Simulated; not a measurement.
**K2F3: a trial structure relaxed**

Where does K2F3 go from the start given, tetradymite type (R-3m, No. 166)?

Program: an electronic-structure code. Level of theory: DFT PBE, scalar-relativistic, plane waves, PAW. These are calculated values, not measurements.

2 further runs of the same task are left out: 1 that didn't finish, 1 set aside as unsound or not needed.

### Step 1. Starting point

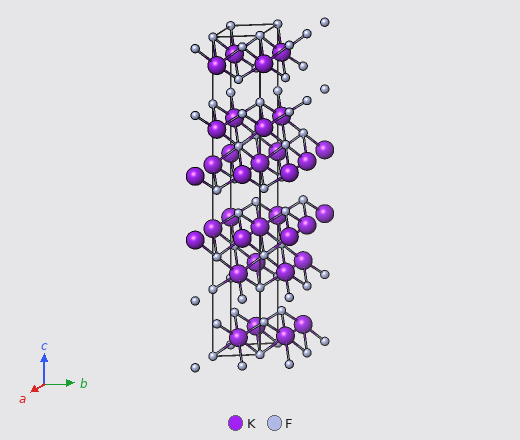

Start, viewed slightly off an axis; potassium purple, fluorine light blue. 2×2×1 cells are drawn. Atoms on the faces are drawn again on the opposite ones. The cell drawn here is the conventional one.

As a file:

```cif
data_structure
_symmetry_space_group_name_H-M 'P 1'
_symmetry_Int_Tables_number 1
_cell_length_a 8.9787
_cell_length_b 8.9787
_cell_length_c 8.9787
_cell_angle_alpha 24.166
_cell_angle_beta 24.166
_cell_angle_gamma 24.166
_cell_volume 106.62
loop_
_atom_site_label
_atom_site_type_symbol
_atom_site_fract_x
_atom_site_fract_y
_atom_site_fract_z
_atom_site_occupancy
K1 K 0.40000 0.40000 0.40000 1
K2 K 0.60000 0.60000 0.60000 1
F1 F 0.00000 0.00000 0.00000 1
F2 F 0.20950 0.20950 0.20950 1
F3 F 0.79050 0.79050 0.79050 1
```

### Step 2. Quick check of gap, pressure and forces

Input file input.yaml:

```yaml
crystal:
  lattice:
    - [1.8795062345, 1.0851334304, 8.7124647868]
    - [-1.8795062345, 1.0851334304, 8.7124647868]
    - [0.0, -2.1702668608, 8.7124647868]
  atoms:
    - { symbol: K, position: [0.4, 0.4, 0.4] }
    - { symbol: K, position: [0.6, 0.6, 0.6] }
    - { symbol: F, position: [0.0, 0.0, 0.0] }
    - { symbol: F, position: [0.2095, 0.2095, 0.2095] }
    - { symbol: F, position: [0.7905, 0.7905, 0.7905] }
basis:
  ecutwfc: 420
kpoints:
  mp_grid: { grid: [6, 6, 6] }
hamiltonian:
  xc: pbe
scf:
  occupations: { method: gaussian, width: 0.1 }
  lower_state_search: "off"
output:
  forces: true
  stress: true
  eigenvalues: true
```

Command:

```
$ dft run input.yaml --threads 1 --pin off --max-ram 2560MiB --backend cpu --events-out ev --progress --plain --runs-dir out
```

The log of the run (excerpt; [...] marks lines left out):

```text
[...]
SCF converged after 10 iterations
Free energy (F): -5502.166142 eV
[...]
E sigma→0 (E₀):  -5502.115159 eV
Entropy (-TS):   -0.101966 eV (-20.393 meV/atom)
Fermi energy:    -0.949579 eV
[...]
--- Forces (eV/Å), atoms counted from 1 ---
  atom   1  K      0.00000000     0.00000000     0.24706342
  atom   2  K      0.00000000    -0.00000000    -0.24706342
  atom   3  F     -0.00000000     0.00000000     0.00000000
  atom   4  F      0.00000000     0.00000000     0.28337731
  atom   5  F      0.00000000    -0.00000000    -0.28337731
[...]
--- Stress (GPa, compression-positive) ---
        1.606814       0.000000       0.000000
        0.000000       1.606814      -0.000000
        0.000000      -0.000000      -3.696091
  P = ⅓ Tr σ = -0.1608 GPa (-1.608 kbar)
--- Band table (eV; the first three rows and the last of 32) ---
  k-point 0: bands = ["-26.9499", "-26.9298", "-19.8985", "-19.7818", "-19.7353", "-10.3164", "-10.2709", "-10.2709", "-10.2665", "-10.2660", "-10.2660", "-1.6017", "-1.5646", "-1.1816", "-1.1816", "-1.1721", "-1.1721", "-0.9744", "-0.9744", "-0.9629", "5.6358", "7.6095", "8.8158", "9.2471"]
[...]
```

Run time: 2.2 s. Hardware: 1 thread of Intel Xeon 6975P-C (Granite Rapids), shared host; peak memory 0.43 GiB.

Read-out: pressure -0.2 GPa, largest force 0.28 eV/Å, gap on this mesh none (metal). The gap decides the next run's mesh: 12×12×12 points.

(Part 1 of 3 ends here.)
